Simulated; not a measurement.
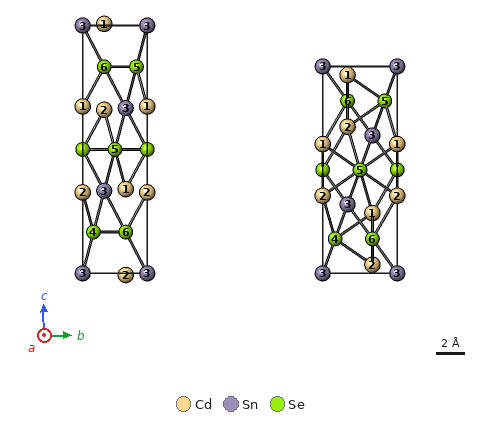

Two geometries of solid Cd2SnSe3 (built on the Li2GaCu3-166 type type), drawn at one scale. One is the start of a relaxation, the other its converged end. The picture is a ball-and-stick view of the conventional cell (3 times the calculation's cell), seen along the a axis. Lengths and directions refer to the drawn axes.

Level of theory: DFT, PBEsol, plane waves, PAW. Settings: plane-wave cutoff 420 eV; k-point mesh 4 × 4 × 4; occupations fermi dirac; smearing width 0.03 eV; no spin polarisation; cell and atoms relaxed; force threshold 0.01 eV/Å; at most 120 steps.

> Which of the two is the end point?

The left one is the relaxed one. The largest moves relative to the cell, 0.87 Å, are those of Cd1 and Cd2. Cd1 goes along +c. Sn and Se stay in place. The drawn cell changes as follows: a = b 6.209 → 5.375 Å (−13.4 %), c 14.927 → 17.879 Å (+19.8 %); the volume changes by −10.2 %. Near-neighbour distances that change, for instance: Cd1–Se4 3.620 → 4.102 Å, Se4–Se5 3.104 → 2.688 Å, Cd1–Se4 (another image) 3.592 → 3.254 Å, Sn3–Se4 3.066 → 3.360 Å. The space group stays R-3m (No. 166). After 13 accepted moves (16 points after the start) the energy has fallen by 273 meV per atom. Largest force component: 0.031 eV/Å at the start, 0.00069 eV/Å at the end. Pressure: −4.85 GPa at the start and 0.03 GPa at the end. The line search rejected the trial step at point 6 of the run, counted from 0. The SCF was repeated twice at an unchanged geometry on a basis and grid sized afresh for the cell, which shifted the energy by 2.8 meV per atom at most. The run took 83 s on 2 threads of Arm Neoverse V1 (shared host), peak memory 0.57 GiB.
